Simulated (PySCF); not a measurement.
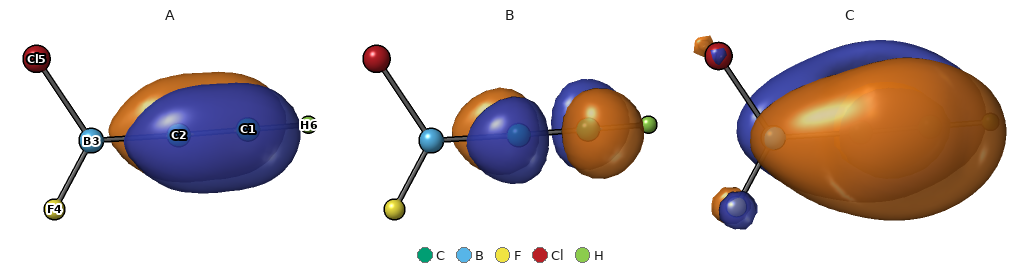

C₂HBClF, SMILES `C#CB(F)Cl`. Natural orbitals of the π active space, CASSCF(2,3), singlet state, in order of falling occupation. The active space holds only one of the two perpendicular π systems.

Level of theory: 6-311G** basis (PySCF), at a geometry from GFN2-xTB. No frequency check shows the geometry to be a minimum. GFN2-xTB bond lengths at metals and heavier atoms can be off by up to 0.1 Å and shapes distorted, which carries into these values.

Cartesian coordinates (Å):

```
C1      -2.5077   -0.5183    0.0000
C2      -1.3745   -0.1119    0.0000
B3       0.0596    0.3731    0.0000
F4       0.3339    1.6674    0.0000
Cl5      1.3817   -0.7189    0.0000
H6      -3.4993   -0.8694    0.0000
```

Question: What are the natural occupation numbers?

Answer: A 1.93, B 0.06, C 0.00.

Question: How multiconfigurational is the state?

Answer: The leading determinant weighs 0.97; the effective number of unpaired electrons, Σ n²(2−n)², is 0.03; the most occupied of the weakly occupied orbitals holds 0.06 e, as in an ordinary closed-shell π system. The active space lowers the energy by 0.72 eV against Hartree–Fock.

Question: Where does the lowest triplet lie relative to the singlet, at this geometry and within this active space?

Answer: 5.31 eV above it by strongly contracted NEVPT2 (+4.78 eV by CASSCF); a small basis tends to put such gaps a few tenths of an eV too high. This is a vertical energy for π states alone; a state that uses lone pairs or σ orbitals may lie lower.

Timing: the PySCF run behind this (6 atoms in its input) took 52 s (wall time) on one thread of Intel Xeon at 2.7 GHz. The host was shared, so the time is rough.
